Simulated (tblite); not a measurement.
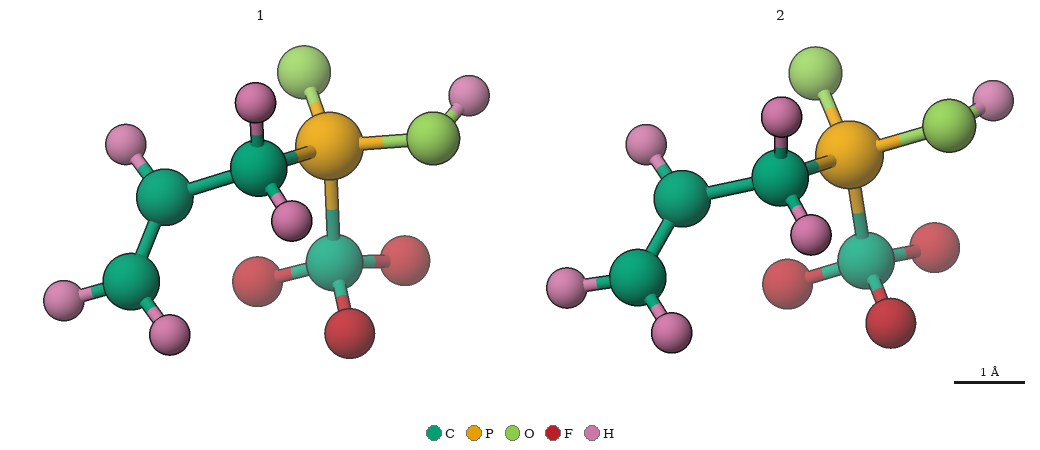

Two geometries of C₄H₆F₃O₂P, drawn at one scale. One is the start of a relaxation, the other its converged end. The picture is a ball-and-stick view, seen at a tilt.

Computed with GFN2-xTB geometry optimisation, gas phase (tblite 0.8.0). 

### Which of the two is the end point?

Structure 1 is the relaxed one. Over 104 geometry steps the energy falls by 0.669 eV. The largest move after the best rigid fit is that of an H atom, 0.36 Å. By element the largest moves are H 0.36 Å, F 0.34 Å, C 0.24 Å, O 0.19 Å, P 0.16 Å. Some distances before and after: C–P 1.749 → 1.894 Å, O–P 1.505 → 1.459 Å, O–P 1.639 → 1.599 Å, C–C 1.344 → 1.320 Å. Bond angles that change, for instance: O–P–C 118.6° → 111.4°, C–P–O 113.2° → 120.0°, O–P–O 107.6° → 113.9°. Among other motions, groups turn about O–P by about 30°.

The GFN2-xTB geometry optimisation behind this (16 atoms in its input) took 0.76 s (wall time) on one thread of Arm Neoverse V1, with a peak memory of 0.18 GiB. The host was shared with other jobs, which can slow a run.
